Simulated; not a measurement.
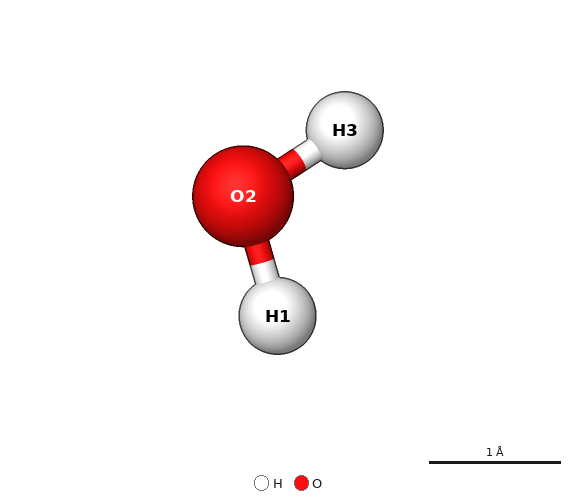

Atoms carry their numbers in the input. The computed structure is the end point of a PBE0-D4/def2-TZVP optimisation.

### How are the neighbours of atom 2 arranged?

O2 has 2 neighbours (H1 at 0.96, H3 at 0.96 Å); the arrangement is bent.

The PBE0-D4/def2-TZVP relaxation behind this (3 atoms in its input) took 0.65 s on 4 threads of Arm Neoverse V1. The host was shared, and the program was a development build.
